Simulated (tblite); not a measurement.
# C$_{3}$H$_{7}$FSi: geometry relaxation (part 1 of 4)

C$_{3}$H$_{7}$FSi, computed with GFN2-xTB geometry optimisation, gas phase (tblite 0.8.0).

It belongs to a series of runs on one base structure; here: constitutional isomer.

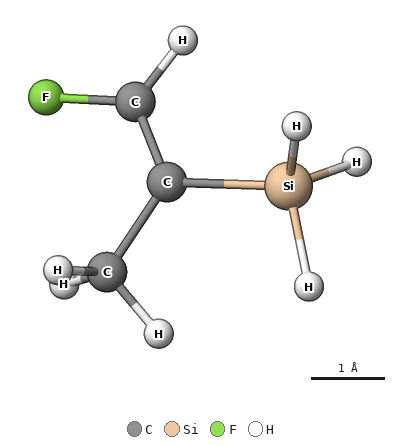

*The input geometry (ball-and-stick view, seen at a tilt).*

Bond lengths as drawn: C–C 1.33 to 1.50 Å, C–F 1.36 Å, C–H 1.07 to 1.12 Å, C–Si 1.86 Å and H–Si 1.44 to 1.48 Å.

**The input**
```
{"job": {"kind": "relax", "xc": "GFN2-xTB", "basis": "xTB"}, "charge": 0, "multiplicity": 1}
C     -0.944700    -1.132200     0.050700
C     -0.240100     0.185100    -0.010600
Si     1.623200     0.158900     0.016400
C     -0.902600     1.332700    -0.064500
F     -2.261300     1.368100    -0.060100
H     -0.222200    -1.894800    -0.336500
H     -1.187000    -1.391800     1.105600
H     -1.851700    -1.167500    -0.548000
H      2.079500    -1.240100    -0.089100
H      2.024600     0.845400    -1.218100
H      2.199300     0.706000     1.218100
H     -0.315800     2.229500    -0.090000
```

The first line tells a small driver script what to run in tblite; the rest is the geometry in Å.

Machine: 1 CPU thread, shared host.

Run as:
```bash
OMP_NUM_THREADS=1 python <driver script> task.json out
```

**The program's output**
```
step      E/eV     max force
  0    -446.63918    1.179
  1    -446.70465    0.909
  2    -446.74384    0.630
  3    -446.76903    0.553
  4    -446.79290    0.312
  5    -446.80154    0.207
  6    -446.80558    0.174
  7    -446.80922    0.152
  8    -446.81276    0.147
  9    -446.81560    0.142
 10    -446.81800    0.155
 11    -446.82043    0.168
 12    -446.82316    0.209
 13    -446.82574    0.167
 14    -446.82746    0.116
 15    -446.82830    0.071
 16    -446.82872    0.064
 17    -446.82904    0.047
 18    -446.82935    0.046
 19    -446.82966    0.041
 20    -446.82994    0.046
 21    -446.83021    0.051
 22    -446.83049    0.051
 23    -446.83077    0.044
 24    -446.83103    0.039
 25    -446.83126    0.037
 26    -446.83148    0.041
 27    -446.83170    0.039
 28    -446.83192    0.047
 29    -446.83217    0.052
 30    -446.83250    0.058
 31    -446.83288    0.065
 32    -446.83327    0.063
 33    -446.83362    0.052
 34    -446.83403    0.075
 35    -446.83474    0.128
 36    -446.83599    0.171
 37    -446.83759    0.161
 38    -446.83910    0.105
 39    -446.83972    0.177
 40    -446.84106    0.136
 41    -446.84203    0.108
 42    -446.84513    0.182
 43    -446.84599    0.090
 44    -446.84695    0.084
 45    -446.84830    0.083
 46    -446.84910    0.061
 47    -446.85007    0.091
 48    -446.85092    0.086
 49    -446.85177    0.124
 50    -446.85317    0.092
 51    -446.85444    0.071
 52    -446.85514    0.048
 53    -446.85538    0.093
 54    -446.85576    0.035
 55    -446.85602    0.033
 56    -446.85634    0.043
 57    -446.85665    0.037
 58    -446.85698    0.036
 59    -446.85731    0.038
 60    -446.85753    0.025
 61    -446.85764    0.020
 62    -446.85769    0.016
 63    -446.85774    0.014
 64    -446.85779    0.016
 65    -446.85782    0.015
 66    -446.85784    0.012
 67    -446.85788    0.013
 68    -446.85793    0.016
 69    -446.85800    0.020
 70    -446.85807    0.021
 71    -446.85812    0.021
 72    -446.85818    0.022
 73    -446.85829    0.023
 74    -446.85843    0.029
 75    -446.85857    0.030
 76    -446.85872    0.032
 77    -446.85893    0.047
 78    -446.85929    0.060
 79    -446.85982    0.071
 80    -446.86050    0.071
 81    -446.86124    0.063
 82    -446.86174    0.064
 83    -446.86220    0.071
 84    -446.86323    0.094
 85    -446.86448    0.166
 86    -446.86807    0.095
 87    -446.87174    0.137
 88    -446.87303    0.122
 89    -446.87388    0.099
 90    -446.87460    0.086
 91    -446.87569    0.094
 92    -446.87707    0.105
 93    -446.87891    0.186
 94    -446.87925    0.205
 95    -446.88102    0.097
 96    -446.88183    0.080
 97    -446.88251    0.087
 98    -446.88286    0.064
 99    -446.88311    0.043
100    -446.88326    0.041
101    -446.88386    0.052
102    -446.88423    0.062
103    -446.88473    0.049
104    -446.88500    0.028
105    -446.88513    0.038
106    -446.88520    0.021
107    -446.88527    0.012
108    -446.88532    0.021
109    -446.88536    0.019
110    -446.88539    0.018
111    -446.88545    0.016
112    -446.88554    0.013
113    -446.88561    0.011
114    -446.88564    0.009
```

**Trajectory as extended XYZ (Å, eV, eV/Å), 66 of the 115 frames kept, from step=0 to step=114**
```
12
Properties=species:S:1:pos:R:3:forces:R:3 step=0 energy=-446.63918
C    -0.9447   -1.1322    0.0507    0.6910  -0.9380   0.1840
C    -0.2401    0.1851   -0.0106   -0.7130  -0.1700   0.1970
Si    1.6232    0.1589    0.0164    0.4880  -0.3490  -0.6390
C    -0.9026    1.3327   -0.0645    0.2450  -0.8530   0.1220
F    -2.2613    1.3681   -0.0601    0.5850   0.4910  -0.0760
H    -0.2222   -1.8948   -0.3365   -0.8450   0.3370   0.3540
H    -1.1870   -1.3918    1.1056    0.0970   0.1450  -0.7040
H    -1.8517   -1.1675   -0.5480   -0.0030   0.1110   0.1220
H     2.0795   -1.2401   -0.0891   -0.0770   0.1430   0.0320
H     2.0246    0.8454   -1.2181    0.1480   0.0850   0.1330
H     2.1993    0.7060    1.2181    0.1070   0.2880   0.3310
H    -0.3158    2.2295   -0.0900   -0.7230   0.7110  -0.0560
12
Properties=species:S:1:pos:R:3:forces:R:3 step=2 energy=-446.74384
C    -0.9308   -1.1581    0.0542   -0.4960   0.2560  -0.1300
C    -0.2503    0.1637   -0.0023    0.2620   0.2360   0.0640
Si    1.6375    0.1487   -0.0034   -0.0010   0.0870   0.1240
C    -0.8963    1.3185   -0.0603    0.4870  -0.3870   0.0860
F    -2.2411    1.3880   -0.0632    0.0250   0.3250  -0.0520
H    -0.2483   -1.8901   -0.3261    0.1010  -0.6100  -0.1230
H    -1.1838   -1.3884    1.0829   -0.0630  -0.1530   0.1310
H    -1.8483   -1.1641   -0.5407    0.0750   0.0030   0.1390
H     2.0773   -1.2370   -0.0882    0.0510  -0.1600  -0.0140
H     2.0316    0.8499   -1.2147    0.2000   0.1670  -0.0800
H     2.2019    0.7162    1.2278   -0.0740   0.0650  -0.1220
H    -0.3481    2.2519   -0.0920   -0.5670   0.1720  -0.0230
12
Properties=species:S:1:pos:R:3:forces:R:3 step=4 energy=-446.79290
C    -0.9390   -1.1622    0.0504    0.1640  -0.0050   0.0340
C    -0.2378    0.1518    0.0063    0.2040   0.1030  -0.0470
Si    1.6472    0.1474   -0.0084    0.0820   0.0810   0.1250
C    -0.8761    1.3040   -0.0538   -0.0930   0.2540   0.0140
F    -2.2241    1.4160   -0.0679    0.0250  -0.0430  -0.0220
H    -0.2623   -1.9183   -0.3253   -0.0870  -0.2950  -0.0510
H    -1.1863   -1.3953    1.0779   -0.1020  -0.1520   0.2220
H    -1.8478   -1.1613   -0.5321   -0.2550   0.0440  -0.1170
H     2.0789   -1.2441   -0.0885    0.0570  -0.0980  -0.0190
H     2.0473    0.8620   -1.2165    0.1520   0.0900   0.0040
H     2.1992    0.7260    1.2262   -0.0670   0.0270  -0.1580
H    -0.3981    2.2733   -0.0943   -0.0790  -0.0060   0.0150
12
Properties=species:S:1:pos:R:3:forces:R:3 step=5 energy=-446.80154
C    -0.9380   -1.1636    0.0501    0.1080  -0.0650   0.0560
C    -0.2310    0.1518    0.0075    0.0150   0.0830  -0.0590
Si    1.6515    0.1486   -0.0073    0.1130   0.0070  -0.0080
C    -0.8721    1.3043   -0.0518   -0.1220   0.1600   0.0010
F    -2.2193    1.4225   -0.0696   -0.0320  -0.1330  -0.0120
H    -0.2677   -1.9316   -0.3261   -0.1500  -0.1430  -0.0100
H    -1.1890   -1.4001    1.0809   -0.0580  -0.0960   0.0840
H    -1.8526   -1.1597   -0.5322   -0.1080   0.0590  -0.0400
H     2.0805   -1.2478   -0.0889    0.0430  -0.0210  -0.0140
H     2.0544    0.8669   -1.2168    0.1310   0.0490   0.0580
H     2.1972    0.7291    1.2227   -0.0220   0.0560  -0.0780
H    -0.4126    2.2789   -0.0946    0.0820   0.0430   0.0220
12
Properties=species:S:1:pos:R:3:forces:R:3 step=7 energy=-446.80922
C    -0.9359   -1.1664    0.0522   -0.0690   0.0030   0.0200
C    -0.2262    0.1560    0.0055   -0.0860  -0.0140  -0.0290
Si    1.6596    0.1492   -0.0083   -0.0060  -0.0480  -0.1000
C    -0.8731    1.3094   -0.0502    0.0070  -0.0560  -0.0140
F    -2.2189    1.4202   -0.0715   -0.0830  -0.1270   0.0010
H    -0.2798   -1.9492   -0.3273   -0.1480   0.0130   0.0220
H    -1.1934   -1.4084    1.0859    0.0080  -0.0070  -0.0760
H    -1.8585   -1.1552   -0.5319    0.0900   0.0550   0.0870
H     2.0841   -1.2513   -0.0900    0.0340   0.0340  -0.0100
H     2.0674    0.8734   -1.2137    0.1220   0.0290   0.0620
H     2.1951    0.7353    1.2169    0.0280   0.0820   0.0140
H    -0.4191    2.2863   -0.0936    0.1020   0.0360   0.0210
12
Properties=species:S:1:pos:R:3:forces:R:3 step=9 energy=-446.81560
C    -0.9377   -1.1678    0.0555   -0.0920   0.0720  -0.0210
C    -0.2259    0.1581    0.0014   -0.0050  -0.0780   0.0130
Si    1.6657    0.1474   -0.0144   -0.1020   0.0060  -0.0070
C    -0.8749    1.3127   -0.0501    0.0580  -0.1260  -0.0280
F    -2.2239    1.4083   -0.0729    0.0160  -0.0550   0.0150
H    -0.3009   -1.9645   -0.3272   -0.0530   0.0800   0.0060
H    -1.1974   -1.4166    1.0869    0.0230   0.0610  -0.0570
H    -1.8598   -1.1469   -0.5266    0.0260   0.0480   0.0710
H     2.0902   -1.2525   -0.0920    0.0310   0.0330  -0.0120
H     2.0886    0.8816   -1.2067    0.1040   0.0230   0.0230
H     2.1947    0.7462    1.2112    0.0120   0.0380  -0.0170
H    -0.4176    2.2932   -0.0910   -0.0190  -0.1020   0.0150
12
Properties=species:S:1:pos:R:3:forces:R:3 step=11 energy=-446.82043
C    -0.9430   -1.1651    0.0570   -0.0030   0.0080  -0.0170
C    -0.2259    0.1541   -0.0010    0.0750  -0.0510   0.0180
Si    1.6644    0.1469   -0.0193    0.0020   0.0550   0.0540
C    -0.8743    1.3080   -0.0522   -0.0060  -0.0530  -0.0160
F    -2.2257    1.3943   -0.0729    0.0810  -0.0100   0.0160
H    -0.3209   -1.9698   -0.3269    0.0420   0.0440  -0.0430
H    -1.1991   -1.4182    1.0847   -0.0070   0.0750   0.0660
H    -1.8615   -1.1367   -0.5189   -0.1570   0.0530  -0.0290
H     2.0970   -1.2507   -0.0943    0.0150   0.0340  -0.0120
H     2.1120    0.8891   -1.1992    0.0520  -0.0020   0.0210
H     2.1950    0.7571    1.2050   -0.0250  -0.0080  -0.0570
H    -0.4169    2.2903   -0.0880   -0.0710  -0.1450  -0.0010
12
Properties=species:S:1:pos:R:3:forces:R:3 step=12 energy=-446.82316
C    -0.9469   -1.1631    0.0573    0.0190  -0.0500  -0.0110
C    -0.2243    0.1501   -0.0018    0.0770  -0.0270   0.0060
Si    1.6632    0.1479   -0.0211    0.0910   0.0510   0.0440
C    -0.8734    1.3024   -0.0539   -0.0360  -0.0090   0.0000
F    -2.2246    1.3859   -0.0723    0.0630  -0.0040   0.0120
H    -0.3315   -1.9709   -0.3278    0.0690   0.0120  -0.0660
H    -1.1999   -1.4166    1.0845   -0.0210   0.0710   0.1060
H    -1.8662   -1.1292   -0.5147   -0.1960   0.0510  -0.0530
H     2.1014   -1.2484   -0.0960    0.0050   0.0380  -0.0090
H     2.1273    0.8934   -1.1942    0.0160  -0.0170   0.0250
H     2.1946    0.7634    1.2002   -0.0330  -0.0160  -0.0410
H    -0.4185    2.2844   -0.0862   -0.0520  -0.1010  -0.0130
12
Properties=species:S:1:pos:R:3:forces:R:3 step=14 energy=-446.82746
C    -0.9550   -1.1625    0.0570   -0.0100  -0.0730  -0.0020
C    -0.2189    0.1419   -0.0030    0.0060  -0.0070  -0.0260
Si    1.6665    0.1515   -0.0230    0.1160   0.0020  -0.0090
C    -0.8722    1.2908   -0.0564   -0.0160   0.0070   0.0260
F    -2.2209    1.3717   -0.0709   -0.0300  -0.0150   0.0050
H    -0.3462   -1.9726   -0.3329    0.0320  -0.0200  -0.0660
H    -1.2023   -1.4100    1.0885   -0.0150   0.0470   0.0500
H    -1.8819   -1.1139   -0.5085   -0.0730   0.0200   0.0050
H     2.1092   -1.2424   -0.0994    0.0070   0.0190  -0.0040
H     2.1538    0.8999   -1.1845   -0.0260  -0.0170  -0.0020
H     2.1927    0.7738    1.1913   -0.0120   0.0060   0.0510
H    -0.4237    2.2713   -0.0842    0.0210   0.0310  -0.0290
12
Properties=species:S:1:pos:R:3:forces:R:3 step=16 energy=-446.82872
C    -0.9577   -1.1652    0.0565   -0.0080   0.0040  -0.0060
C    -0.2169    0.1395   -0.0045   -0.0110  -0.0050  -0.0260
Si    1.6721    0.1526   -0.0233   -0.0020  -0.0050   0.0060
C    -0.8722    1.2881   -0.0557    0.0160  -0.0070   0.0140
F    -2.2213    1.3678   -0.0702   -0.0150  -0.0180   0.0080
H    -0.3477   -1.9739   -0.3377   -0.0270  -0.0060  -0.0300
H    -1.2035   -1.4058    1.0919    0.0070   0.0210  -0.0190
H    -1.8890   -1.1096   -0.5065    0.0190  -0.0060   0.0460
H     2.1116   -1.2403   -0.1004    0.0240  -0.0110  -0.0020
H     2.1585    0.9005   -1.1829   -0.0140   0.0020  -0.0290
H     2.1916    0.7763    1.1921   -0.0010   0.0100   0.0630
H    -0.4243    2.2692   -0.0854    0.0130   0.0220  -0.0240
12
Properties=species:S:1:pos:R:3:forces:R:3 step=18 energy=-446.82935
C    -0.9587   -1.1664    0.0559    0.0180   0.0390  -0.0070
C    -0.2164    0.1382   -0.0073    0.0150   0.0100  -0.0110
Si    1.6751    0.1530   -0.0226   -0.0370   0.0100   0.0260
C    -0.8717    1.2872   -0.0544    0.0080   0.0030  -0.0110
F    -2.2223    1.3646   -0.0692    0.0290  -0.0070   0.0130
H    -0.3504   -1.9750   -0.3423   -0.0430   0.0000  -0.0050
H    -1.2035   -1.4024    1.0925    0.0240  -0.0050  -0.0210
H    -1.8918   -1.1080   -0.5026    0.0060  -0.0100   0.0250
H     2.1144   -1.2401   -0.1009    0.0250  -0.0060   0.0020
H     2.1592    0.9008   -1.1841   -0.0140  -0.0020  -0.0120
H     2.1908    0.7780    1.1969   -0.0160  -0.0120   0.0160
H    -0.4235    2.2696   -0.0878   -0.0160  -0.0200  -0.0140
12
Properties=species:S:1:pos:R:3:forces:R:3 step=19 energy=-446.82966
C    -0.9590   -1.1662    0.0555    0.0230   0.0340  -0.0050
C    -0.2158    0.1375   -0.0092    0.0250   0.0150  -0.0030
Si    1.6758    0.1535   -0.0218   -0.0230   0.0100   0.0220
C    -0.8712    1.2864   -0.0541    0.0010   0.0090  -0.0230
F    -2.2221    1.3622   -0.0683    0.0350   0.0000   0.0140
H    -0.3535   -1.9756   -0.3450   -0.0380  -0.0010   0.0020
H    -1.2030   -1.4005    1.0922    0.0320  -0.0160  -0.0090
H    -1.8934   -1.1070   -0.4996   -0.0110  -0.0040   0.0060
H     2.1168   -1.2400   -0.1013    0.0190   0.0090   0.0060
H     2.1600    0.9010   -1.1849   -0.0190  -0.0100   0.0070
H     2.1900    0.7789    1.1998   -0.0240  -0.0230  -0.0080
H    -0.4235    2.2691   -0.0894   -0.0200  -0.0240  -0.0100
12
Properties=species:S:1:pos:R:3:forces:R:3 step=21 energy=-446.83021
C    -0.9589   -1.1641    0.0543    0.0000  -0.0040   0.0010
C    -0.2134    0.1369   -0.0126    0.0120   0.0070   0.0050
Si    1.6767    0.1545   -0.0196    0.0210  -0.0070  -0.0060
C    -0.8699    1.2849   -0.0549   -0.0020   0.0080  -0.0310
F    -2.2201    1.3579   -0.0658    0.0040   0.0060   0.0100
H    -0.3615   -1.9770   -0.3500   -0.0090  -0.0030   0.0020
H    -1.1998   -1.3980    1.0913    0.0420  -0.0240   0.0160
H    -1.8970   -1.1049   -0.4936   -0.0230   0.0180  -0.0150
H     2.1224   -1.2387   -0.1015    0.0080   0.0310   0.0130
H     2.1606    0.9009   -1.1854   -0.0220  -0.0150   0.0330
H     2.1869    0.7795    1.2047   -0.0270  -0.0260  -0.0230
H    -0.4246    2.2674   -0.0930   -0.0020   0.0090  -0.0060
12
Properties=species:S:1:pos:R:3:forces:R:3 step=23 energy=-446.83077
C    -0.9590   -1.1621    0.0531   -0.0290  -0.0310   0.0070
C    -0.2104    0.1371   -0.0157   -0.0260  -0.0150   0.0010
Si    1.6782    0.1549   -0.0177    0.0100  -0.0210  -0.0230
C    -0.8683    1.2842   -0.0580    0.0060  -0.0020  -0.0160
F    -2.2179    1.3548   -0.0626   -0.0260   0.0090  -0.0010
H    -0.3696   -1.9787   -0.3547    0.0200   0.0030  -0.0100
H    -1.1931   -1.3976    1.0914    0.0350  -0.0170   0.0200
H    -1.9014   -1.1020   -0.4886   -0.0020   0.0340  -0.0010
H     2.1285   -1.2356   -0.1005    0.0090   0.0080   0.0140
H     2.1585    0.8997   -1.1839   -0.0040   0.0060   0.0160
H     2.1818    0.7777    1.2084   -0.0110  -0.0080   0.0000
H    -0.4260    2.2670   -0.0972    0.0170   0.0350  -0.0070
12
Properties=species:S:1:pos:R:3:forces:R:3 step=25 energy=-446.83126
C    -0.9602   -1.1620    0.0526   -0.0110  -0.0140   0.0070
C    -0.2095    0.1365   -0.0183   -0.0310  -0.0130  -0.0050
Si    1.6795    0.1539   -0.0171   -0.0340  -0.0100  -0.0070
C    -0.8670    1.2842   -0.0619    0.0000  -0.0020   0.0050
F    -2.2174    1.3530   -0.0599   -0.0070   0.0170  -0.0130
H    -0.3751   -1.9798   -0.3594    0.0220   0.0120  -0.0190
H    -1.1847   -1.3989    1.0929    0.0140  -0.0130   0.0090
H    -1.9054   -1.0974   -0.4846    0.0080   0.0210   0.0230
H     2.1345   -1.2328   -0.0986    0.0160  -0.0320   0.0100
H     2.1560    0.8990   -1.1819    0.0170   0.0290  -0.0130
H     2.1764    0.7750    1.2114    0.0000   0.0030   0.0120
H    -0.4260    2.2685   -0.1013    0.0070   0.0020  -0.0100
```

Timing: the GFN2-xTB geometry optimisation behind this (12 atoms in its input) took 0.82 s on one thread of Arm Neoverse N1, with a peak memory of 0.18 GiB. The machine was shared with other jobs.
